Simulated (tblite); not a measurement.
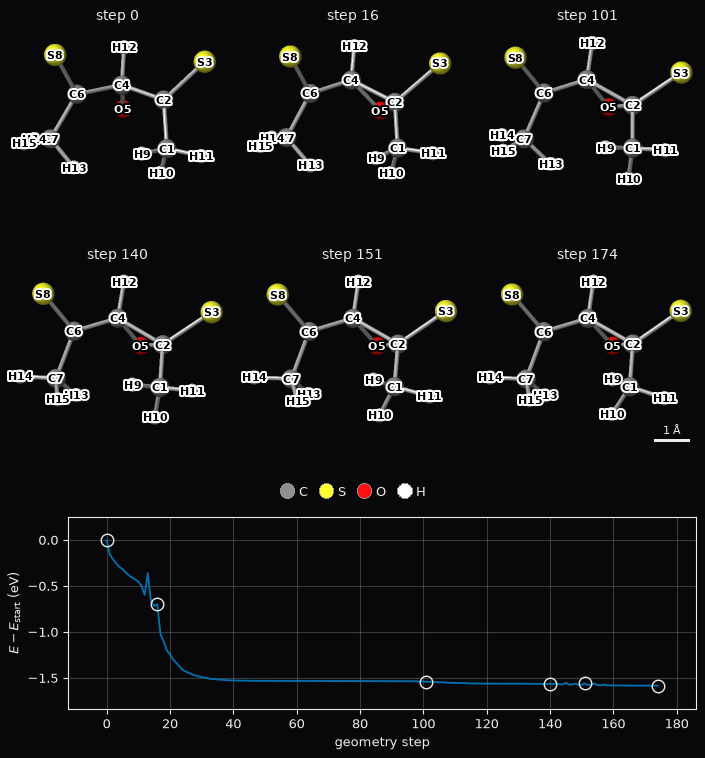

Frames of a relaxation of C5H7OS2 (charge −1), marked on the history of the run. A ball-and-stick model, seen at a tilt.

Computed with GFN2-xTB geometry optimisation, gas phase in tblite. 

What happens along the run?

Answer. H15 moves most after the best rigid fit: 1.17 Å. Largest moves by element: H 1.17 Å, O 0.72 Å, S 0.55 Å, C 0.30 Å. Among the contacts that change: C2–O5 2.316 → 1.399 Å, C4–C6 1.535 → 1.425 Å, C4–O5 1.328 → 1.405 Å, C6–S8 1.702 → 1.661 Å. New bonds form: C2–O5 (2.32 → 1.40 Å). Among the angles between lasting bonds that change: C2–C4–O5 106.9° → 56.1°, C2–C4–C6 111.4° → 123.9°, O5–C4–C6 110.3° → 121.4°. Groups turn about C6–C7 by about 65°. After 174 geometry steps the energy has fallen by 1.583 eV. From step 0 to 16: O5 moves most (0.85 Å), energy −0.699 eV. From step 16 to 101: S3 moves most (0.45 Å), energy −0.840 eV. From step 101 to 140: H15 moves most (0.76 Å), energy −0.022 eV. From step 140 to 151: H atoms move most (0.31 Å), energy +0.003 eV. From step 151 to 174: H9 moves most (0.13 Å), energy −0.024 eV.
